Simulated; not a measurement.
# Zn(0001) film, 1 layer, flat: channels in plane against thickness

Wanted: in-plane conductance by layer count, from Zn(0001) film, 1 layer, flat.

Program: an electronic-structure code. Level of theory: plane-wave DFT, PBE, PAW files; ballistic transport by layer matching (Landauer), zero bias. Results are calculated unless marked as measured.

### 1. Starting point

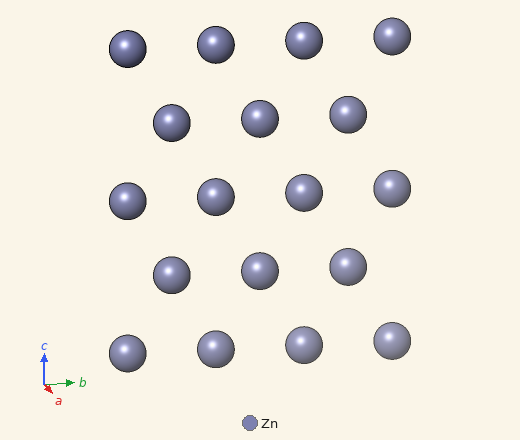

The cell as given, from the side, with the c axis up (zinc blue). 1×3×2 cells are drawn. Some periodic images of atoms are drawn too.

The cell holds 2 atoms: 2 Zn. Its edges and angles: a = 11.000 Å, b = 2.665 Å, c = 4.616 Å, α = 90.0°, β = 90.0°, γ = 90.0°. It derives from Zn. Vacuum lies along a. The structure's axis is c.

### 2. With 1 layer

Vacuum lies along the first vector, which takes one k-point, and the current runs in the film's plane. One period is a perfect wire, so its channels are the result. Energies from -0.27 to 0.27 eV in steps of 0.036 eV cover the slope of the Fermi function at 300 K, so the program can form a conductance.

Contents of input.yaml:

```yaml
crystal:
  lattice:
    - [11.0, 0.0, 0.0]
    - [0.0, 2.6648, 0.0]
    - [0.0, 0.0, 4.615568992]
  atoms:
    - { symbol: Zn, position: [0.4090909091, 0.0, 0.0] }
    - { symbol: Zn, position: [0.4090909091, 0.5, 0.5] }
kpoints:
  mp_grid: { grid: [1, 16, 9] }
hamiltonian:
  xc: pbe
scf:
  occupations: { method: fermi_dirac, width: 0.1 }
output:
  transmission:
    leads: [[0, 0]]
    kmesh: [1, 46]
    e_range: [-0.27, 0.27]
    de: 0.036
```

Run with:

```bash
> dft run input.yaml --threads 4 --pin off --max-ram 8192MiB --backend cpu --events-out ev --progress --plain --runs-dir out
```

Numbers of over 12 decimals in the logs are rounded to 6 here.

The log of the run:

```text
Engine: dft, aarch64-unknown-linux-gnu
Pseudopotentials: kind: paw
Pseudopotential: Zn, paw, valence charge 12, recommended cutoff 420 eV (normal), Zn.paw
Functional definition: PBE
  parameter kappa = 0.804
  parameter beta = 0.066725
  exchange = pbe_x(kappa = kappa, mu = beta*pi^2/3)
  correlation = pbe_c(beta = beta)
Crystal: 2 atoms, lattice volume = 135.295 Å³
Basis set: ecut = 420 eV, 2651 PW (Γ)
Bands: 16, of which v1, the nominal top of the filled ones, is band 12 counted from 1 (11 counted from 0)
Symmetry: 16 space group operations
Space group: P6/mmm (ITA 191), of the structure as read, at distance tolerance 5.1e-5 Å
k-points: 45 of 144
Non-local potential: Zn, projectors of the file, l = 0: 2, l = 1: 2, l = 2: 3, l = 3: 1
PAW form: soft (Blöchl's): semilocal exchange-correlation on the pseudo side does not see the compensation charge
PAW one-centre angular grid: Zn, 590 points (default); XC on 64 Gauss nodes
Initial density: superposition of atomic densities (neutral atoms: chi_scale 0, normalization atom), corrected by the library's trained network
Initial wavefunctions: pseudopotential atomic-orbital guess
Functional: x = pbe(κ = 0.804, μ = 0.219515), c = pbe(β = 0.066725)
SCF iter   1: F=—  HF=-6637.375437 eV  |F-HF|=—  |Δ(HF+E_count)|=         —  Δρ=1.71e-3  dr2=2.31e-2  ethr=1.77e-3  ⟨swp⟩=6.8  Hψ=4160  notcnv=0
preconditioner: auto → LDOS  [metal: Δε(μ)=0.045 eV  Ē_g=10.089 eV  σ=0.100 eV  W_gap=0.11  n_scr=16 (ndim 8)  ℏωp=15.6 eV  f_vac=0.628  D(μ)=1.11/eV (n_scr^D=4)  β→1.0]
SCF iter   2: F=—  HF=-6637.370047 eV  |F-HF|=—  |Δ(HF+E_count)|=   5.39e-3  Δρ=5.81e-4  dr2=1.26e-3  ethr=9.64e-5  ⟨swp⟩=2.1  Hψ=1483  notcnv=0
SCF iter   3: F=—  HF=-6637.370301 eV  |F-HF|=—  |Δ(HF+E_count)|=   2.54e-4  Δρ=4.33e-4  dr2=1.94e-4  ethr=5.24e-6  ⟨swp⟩=2.3  Hψ=1329  notcnv=0
SCF iter   4: F=—  HF=-6637.370456 eV  |F-HF|=—  |Δ(HF+E_count)|=   1.56e-4  Δρ=7.18e-4  dr2=4.04e-4  ethr=8.08e-7  ⟨swp⟩=2.0  Hψ=1264  notcnv=0  recentre
SCF iter   5: F=—  HF=-6637.370245 eV  |F-HF|=—  |Δ(HF+E_count)|=   2.11e-4  Δρ=9.42e-5  dr2=9.68e-6  ethr=8.08e-7  ⟨swp⟩=2.0  Hψ=1262  notcnv=0
SCF iter   6: F=—  HF=-6637.370245 eV  |F-HF|=—  |Δ(HF+E_count)|=   4.54e-7  Δρ=6.08e-6  dr2=8.30e-8  ethr=4.17e-10  ⟨swp⟩=3.9  Hψ=3297  notcnv=0
SCF iter   7: F=-6637.370245 eV  HF=-6637.370245 eV  |F-HF|=7.65e-10  |Δ(HF+E_count)|=   6.76e-8  Δρ=5.80e-7  dr2=5.29e-10  ethr=3.46e-10  ⟨swp⟩=1.1  Hψ=2168  notcnv=0
SCF 1 converged in 7 iterations: F = -6637.370245 eV  dr2 = 5.29e-10
  greatest PAW one-centre occupation: 0.983 electrons in one spin orbital (limit 2), on the Zn atom at site 1 (counted from 0), in its partial waves of l = 2
transmission: 18 of 144 steps passed
transmission: 30 of 144 steps passed
[...]
transmission: 144 of 144 steps passed
SCF converged after 7 iterations
Free energy (F): -6637.370245 eV
Harris-Foulkes:  -6637.370245 eV  (|F-HF|=7.65e-10)
Internal energy: -6637.338264 eV  (E = F + TS)
E sigma→0 (E₀):  -6637.354255 eV
Entropy (-TS):   -0.031982 eV (-15.991 meV/atom)
Fermi energy:    -0.561486 eV
--- Per-component energies (eV) ---
  E_band       = -170.479183
  E_kinetic    = 259.376649
  E_local      = -8835.924884  (includes V_loc(G=0)·N_el)
  E_nonlocal   = 1221.466344
  E_hartree    = 4035.495445
  E_xc         = -272.935792
  E_vxc        = -101.680764  (∫ρ·V_xc dr)
  E_paw        = -3650.212227  (= ΣΔE_a)
  E_vpaw       = -784.707173  (= ΣTr[D̂ρ^β])
  E_aug_tail   = -0.000743  (compensation charges beyond the density's cutoff)
  E_ewald      = 605.396944
  E_smearing   = -0.031982  (= −TS)
  E_closure    = -0.000000  (closes the sum)
  Σ components = -6637.370245   (vs F -6637.370245, Δ=0.00e0)
--- Band table (eV; the first three rows and the last of 45) ---
  k-point 0: bands = [... 8 lower, -7.4071, -7.1492, -7.0837, -1.3877, -1.1813, 0.3801, 2.4772, 4.4358]
  k-point 1: bands = [... 8 lower, -7.4107, -7.1139, -7.1078, -2.1574, -1.2821, 1.5294, 2.5624, 4.3638]
  k-point 2: bands = [... 8 lower, -7.4209, -7.1767, -6.9946, -3.4711, -0.9707, 2.8181, 3.1835, 3.3599]
  k-point 44: bands = [... 8 lower, -7.0937, -7.0937, -1.2552, -1.2552, 0.5024, 0.5024, 5.0595, 5.0595]
--- Transmission ---
  basis      : 261 plane waves across, 6 finite elements along
  points     : 24, standing for a mesh of 1 x 46
  filling    : by the input's occupations and mesh, since the crystals that have channels conduct as metals do. If one of these is a semiconductor, that mesh has misplaced its level
  energies   : 16 from -0.270000 to 0.270000 eV about the Fermi level, 0.036000 eV apart; the leads are filled to 0.000000 eV, and channels, transmission and decay are at 0.018000 eV
  crystal 0  : Zn2, at the sites [0, 0], period 4.6156 Å: whole cells are its period
    offset         : up to 0.0000 Å between an atom of the period and one for which it stands
    filled         : 6.6 meV over the level at which it is neutral
    channels       : 1.021739e0 a spin
    conductance    : 2.6678e14 S/m² at 300 K; may be off by some 0.0 % by where its bands' edges are placed, 17.2 % from the k-mesh, 0.2 % from the distance to neutral
    slowest decay  : 0.1261 /Å at (0.0000, 0.4565)
```

Run time: 1.7 min. Hardware: 4 threads of Arm Neoverse V2, shared host; peak memory 0.86 GiB; 6.5 min of CPU time.

The column dr2 measures how far the density is from self-consistency, as an energy; F and HF (Harris–Foulkes) agree once it is small.

This step gave:

* free energy: -6637.3702 eV
* energy at zero smearing: -6637.3543 eV
* Fermi energy: -0.5615 eV
* cell area: 29.31 Å²
* open channels per spin nearest the Fermi level: 1.022
* estimated errors of the lead's conductance: 0, 17.2, 0.2 % (band edges, k-mesh, distance from neutral)
* lead conductance per cell: 1.009 G₀

Per spin. Table of open channels, zone mean, lead by energy, zero at the Fermi level:

```tsv
energy (eV)	open channels, zone mean, lead
-0.270	0.978
-0.234	0.978
-0.198	0.978
-0.162	0.978
-0.126	1.02
-0.090	1.02
-0.054	1.02
-0.018	1.02
0.018	1.02
0.054	0.935
0.090	0.935
0.126	0.935
0.162	0.935
0.198	0.935
0.234	0.935
0.270	0.935
```

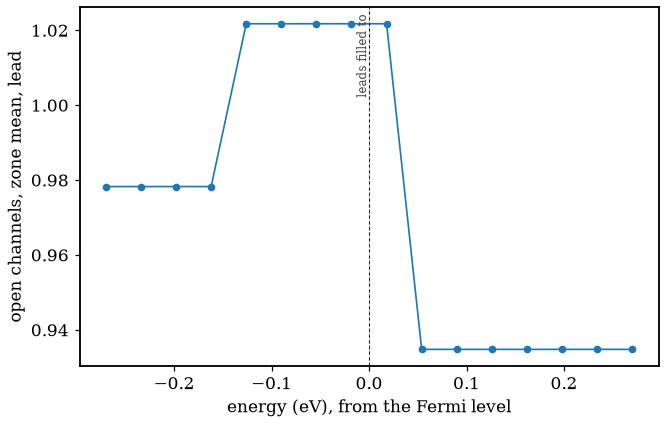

Open channels, zone mean, lead, plotted against energy.

The program's largest error estimate for it is 17 %, from the k-mesh.

### 3. With 2 layers, thickness 4.947 A

The film grows to 2 layers.

System of this step: Zn(0001) film, 2 layers, flat. The cell holds 4 atoms: 4 Zn. Its edges and angles: a = 13.473 Å, b = 2.665 Å, c = 4.616 Å, α = 90.0°, β = 90.0°, γ = 90.0°. It derives from Zn. Vacuum lies along a. The structure's axis is c.

input.yaml, the sections that differ from step 2:

```yaml
crystal:
  lattice:
    - [13.47335, 0.0, 0.0]
    - [0.0, 2.6648, 0.0]
    - [0.0, 0.0, 4.615568992]
  atoms:
    - { symbol: Zn, position: [0.3339926596, 0.0, 0.0] }
    - { symbol: Zn, position: [0.3339926596, 0.5, 0.5] }
    - { symbol: Zn, position: [0.5175661584, 0.0, 0.3333333333] }
    - { symbol: Zn, position: [0.5175661584, 0.5, 0.8333333333] }
# kpoints, hamiltonian, scf, output: as in step 2
```

The log of the run:

```text
[...]
Crystal: 4 atoms, lattice volume = 165.716 Å³
Basis set: ecut = 420 eV, 3247 PW (Γ)
Bands: 29, of which v1, the nominal top of the filled ones, is band 24 counted from 1 (23 counted from 0)
Symmetry: 8 space group operations
[...]
k-points: 45 of 144
[...]
--- Transmission ---
  basis      : 317 plane waves across, 6 finite elements along
  points     : 24, standing for a mesh of 1 x 46
[...]
crystal 0  : Zn4, at the sites [0, 0], period 4.6156 Å: whole cells are its period
[...]
filled         : 32.2 meV over the level at which it is neutral
    channels       : 1.586957e0 a spin
[...]
slowest decay  : 0.0290 /Å at (0.0000, 0.4783)
[key lines of the parts left out:]
SCF converged after 7 iterations
Free energy (F): -13275.541406 eV
Fermi energy:    1.320002 eV
```

Elapsed: 3.7 min, on 4 threads; peak memory 1.3 GiB.

This step gave:

```yaml
free_energy: -13275.5414 eV
energy_at_zero_smearing: -13275.5226 eV
fermi_energy: 1.320 eV
cell_area: 35.90 Å²
open_channels_per_spin_nearest_the_fermi_level: 1.674
estimated_errors_of_the_lead_s_conductance: 0, 10.2, 2 % (band edges, k-mesh, distance from neutral)
lead_conductance_per_cell: 1.624 G₀
```

Per spin. Open channels, zone mean, lead against energy, zero at the Fermi level:

```tsv
energy (eV)	open channels, zone mean, lead
-0.270	1.67
-0.234	1.67
-0.198	1.67
-0.162	1.76
-0.126	1.72
-0.090	1.72
-0.054	1.63
-0.018	1.67
0.018	1.59
0.054	1.5
0.090	1.54
0.126	1.54
0.162	1.54
0.198	1.59
0.234	1.59
0.270	1.41
```

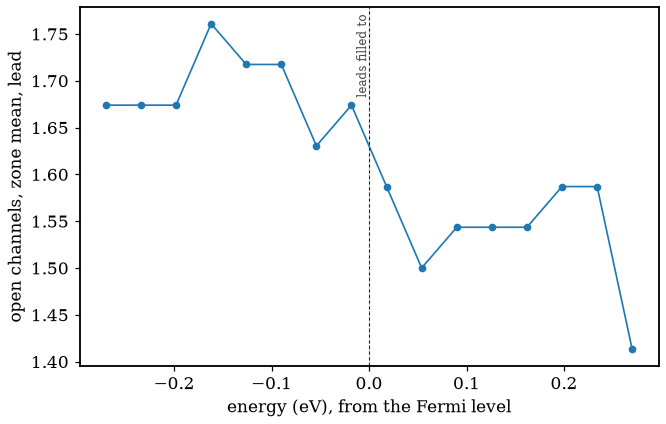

Open channels, zone mean, lead, plotted against energy.

The lead conductance per cell is 1.62 G₀, 1.6 times the 1.01 G₀ of the last finished run.

### 4. With 3 layers, thickness 7.42 A

The film grows to 3 layers.

System of this step: Zn(0001) film, 3 layers, flat. The cell holds 6 atoms: 6 Zn. Cell: a = 15.947 Å, b = 2.665 Å, c = 4.616 Å, α = 90.0°, β = 90.0°, γ = 90.0°. It derives from Zn. Vacuum lies along a. The structure's axis is c.

input.yaml, the sections that differ from step 3:

```yaml
crystal:
  lattice:
    - [15.9467, 0.0, 0.0]
    - [0.0, 2.6648, 0.0]
    - [0.0, 0.0, 4.615568992]
  atoms:
    - { symbol: Zn, position: [0.2821900456, 0.0, 0.0] }
    - { symbol: Zn, position: [0.2821900456, 0.5, 0.5] }
    - { symbol: Zn, position: [0.437291101, 0.0, 0.3333333333] }
    - { symbol: Zn, position: [0.437291101, 0.5, 0.8333333333] }
    - { symbol: Zn, position: [0.5923921564, 0.0, 0.0] }
    - { symbol: Zn, position: [0.5923921564, 0.5, 0.5] }
# kpoints, hamiltonian, scf, output: as in step 3
```

The log of the run:

```text
[...]
Crystal: 6 atoms, lattice volume = 196.138 Å³
Basis set: ecut = 420 eV, 3847 PW (Γ)
Bands: 44, of which v1, the nominal top of the filled ones, is band 36 counted from 1 (35 counted from 0)
Symmetry: 8 space group operations
[...]
k-points: 45 of 144 (time reversal used)
[...]
k-point 44: bands = [... 32 lower, 1.4459, 1.4459, 1.6167, 1.6167, 3.5463, 3.5463, 4.3875, 4.3875, ... 4 higher]
--- Transmission ---
  basis      : 373 plane waves across, 6 finite elements along
  points     : 24, standing for a mesh of 1 x 46
[...]
crystal 0  : Zn6, at the sites [0, 0], period 4.6156 Å: whole cells are its period
[...]
filled         : 35.1 meV under the level at which it is neutral
    channels       : 2.282609e0 a spin
[...]
[key lines of the parts left out:]
SCF converged after 8 iterations
Free energy (F): -19913.707190 eV
Fermi energy:    2.800035 eV
```

Run time: 7.3 min. Hardware: 4 threads; peak memory 1.8 GiB.

This step gave:

| Quantity | Value |
| --- | --- |
| free energy | -19913.7072 eV |
| energy at zero smearing | -19913.6803 eV |
| Fermi energy | 2.800 eV |
| cell area | 42.49 Å² |
| open channels per spin nearest the Fermi level | 2.326 |
| estimated errors of the lead's conductance | 0, 15.2, 1.9 % (band edges, k-mesh, distance from neutral) |
| lead conductance per cell | 2.280 G₀ |

Per spin. The open channels, zone mean, lead by energy, zero at the Fermi level:

```tsv
energy (eV)	open channels, zone mean, lead
-0.270	2.54
-0.234	2.41
-0.198	2.33
-0.162	2.24
-0.126	2.24
-0.090	2.33
-0.054	2.37
-0.018	2.33
0.018	2.28
0.054	2.24
0.090	2.11
0.126	2.07
0.162	1.98
0.198	2.02
0.234	2.02
0.270	1.98
```

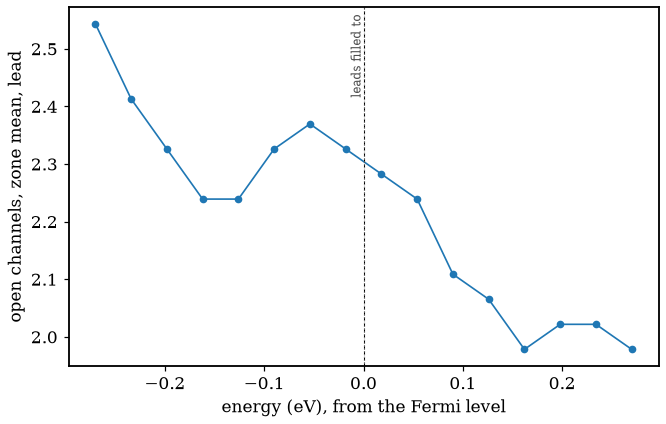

Open channels, zone mean, lead, plotted against energy.

The lead conductance per cell is 2.28 G₀, 40 % over the 1.62 G₀ of the last finished run.

### 5. With 4 layers, thickness 9.893 A

The film grows to 4 layers.

System of this step: Zn(0001) film, 4 layers, flat. The cell holds 8 atoms: 8 Zn. Cell: a = 18.420 Å, b = 2.665 Å, c = 4.616 Å, α = 90.0°, β = 90.0°, γ = 90.0°. It derives from Zn. Vacuum lies along a. The structure's axis is c.

input.yaml, the sections that differ from step 4:

```yaml
crystal:
  lattice:
    - [18.42005, 0.0, 0.0]
    - [0.0, 2.6648, 0.0]
    - [0.0, 0.0, 4.615568992]
  atoms:
    - { symbol: Zn, position: [0.2442990111, 0.0, 0.0] }
    - { symbol: Zn, position: [0.2442990111, 0.5, 0.5] }
    - { symbol: Zn, position: [0.378573891, 0.0, 0.3333333333] }
    - { symbol: Zn, position: [0.378573891, 0.5, 0.8333333333] }
    - { symbol: Zn, position: [0.5128487708, 0.0, 0.0] }
    - { symbol: Zn, position: [0.5128487708, 0.5, 0.5] }
    - { symbol: Zn, position: [0.6471236506, 0.0, 0.3333333333] }
    - { symbol: Zn, position: [0.6471236506, 0.5, 0.8333333333] }
# kpoints, hamiltonian, scf, output: as in step 4
```

The log of the run:

```text
[...]
Crystal: 8 atoms, lattice volume = 226.559 Å³
Basis set: ecut = 420 eV, 4439 PW (Γ)
Bands: 58, of which v1, the nominal top of the filled ones, is band 48 counted from 1 (47 counted from 0)
Symmetry: 8 space group operations
[...]
k-points: 45 of 144
[...]
k-point 44: bands = [... 44 lower, 2.4730, 2.4730, 2.7938, 2.7938, 4.5471, 4.5471, 5.0897, 5.0897, ... 6 higher]
--- Transmission ---
  basis      : 433 plane waves across, 6 finite elements along
  points     : 24, standing for a mesh of 1 x 46
[...]
crystal 0  : Zn8, at the sites [0, 0], period 4.6156 Å: whole cells are its period
[...]
filled         : 43.9 meV over the level at which it is neutral
    channels       : 2.500000e0 a spin
[...]
[key lines of the parts left out:]
SCF converged after 7 iterations
Free energy (F): -26551.800763 eV
Fermi energy:    4.054387 eV
```

The job ended after 13 min (4 threads; peak memory 2.4 GiB; 50 min of CPU time).

This step gave:

```yaml
free_energy: -26551.8008 eV
energy_at_zero_smearing: -26551.7719 eV
fermi_energy: 4.054 eV
cell_area: 49.09 Å²
open_channels_per_spin_nearest_the_fermi_level: 2.457
estimated_errors_of_the_lead_s_conductance: 0, 10.9, 3.2 % (band edges, k-mesh, distance from neutral)
lead_conductance_per_cell: 2.468 G₀
```

Per spin. The open channels, zone mean, lead by energy, zero at the Fermi level:

```tsv
energy (eV)	open channels, zone mean, lead
-0.270	2.89
-0.234	2.76
-0.198	2.89
-0.162	2.72
-0.126	2.76
-0.090	2.67
-0.054	2.59
-0.018	2.46
0.018	2.5
0.054	2.41
0.090	2.46
0.126	2.54
0.162	2.37
0.198	2.28
0.234	2.33
0.270	2.24
```

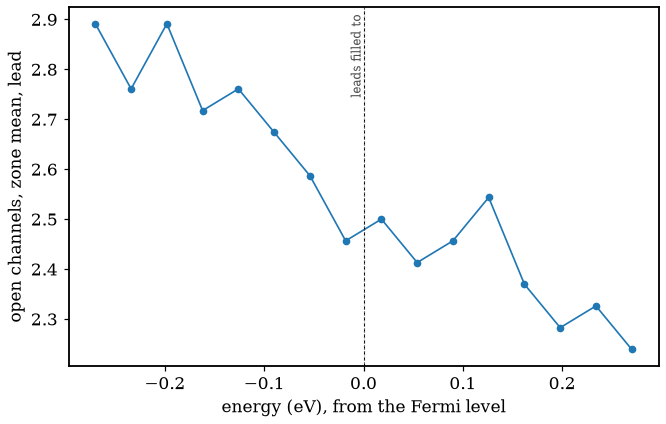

Open channels, zone mean, lead, plotted against energy.

The lead conductance per cell is 2.47 G₀, 8.2 % over the 2.28 G₀ of the last finished run, within the error estimates, leads' steps apart, of 15 and 11 %.

(Continued in part 2 of 2.)

[Logs are printed without paths, hosts, clocks, repeated set-up lines and the standing remarks that a program may print on its own settings, such as how far it seeks lower states.]

[Hosts, paths, dates, database ids (printed as entryN), source tags and the programs' standing remarks are cut or masked in the printed files.]
